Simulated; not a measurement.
Input

```
crystal:
  periodic: [false, false, false]
  atoms:
    - {symbol: Br, position_ang: [0.972313, 2.763049, 0.094559]}
    - {symbol: Cl, position_ang: [-2.143178, 1.540777, 2.115765]}
    - {symbol: Cl, position_ang: [-1.811977, 0.550957, -1.530286]}
    - {symbol: Cl, position_ang: [-2.619602, 4.139404, -0.605134]}
    - {symbol: Zr, position_ang: [-1.440973, 2.239814, 0.017367]}
basis:
  gaussian:
    orbitals: def2-TZVPD
total_charge: 0
hamiltonian:
  xc: {name: PBE0}
output: {forces: true, orbitals: {seedname: orbitals}}
```

Launched as:

```sh
dft run input.yaml --threads 2 --pin off --max-ram 5220MiB --events-out events.jsonl --progress --plain --runs-dir runs
```

Geometry: PBE0-D4/def2-SVP; core potentials replace the inner electrons of Zr.

Method: isolated molecule in a Gaussian basis; Kohn-Sham density functional theory, functional PBE0.

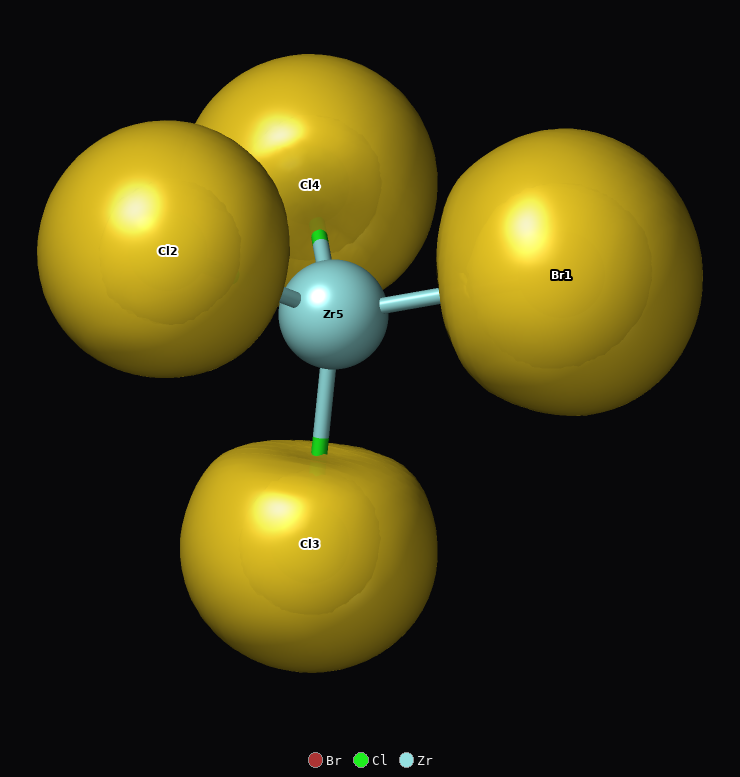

BrCl3Zr (SMILES [Cl][Zr]([Cl])([Cl])[Br]). Isosurface of the electron localisation function at 0.75 (yellow), seen at a tilt. Only the valence region is drawn (cores and ρ < 0.01 e/Å³ removed).

> What do the ELF domains correspond to?

The ELF exceeds this value in one region wrapped around Br (its valence shell) and three regions wrapped around Cl (the valence shell of each).

Values along some short contacts:
Zr–Cl (2.32 Å): the ELF peaks at about 0.85 in the valence shell of Cl, 0.8 Å from its nucleus, and is about 0.40 at the midpoint. Zr–Br (2.47 Å): the ELF peaks at about 0.75 in the valence shell of Br, 1.0 Å from its nucleus, and is about 0.45 at the midpoint.

Run time: the run behind this (5 atoms in its input) took 19 s of wall time on 2 threads of Arm Neoverse V2. The host was shared with other jobs. The program was a development build.
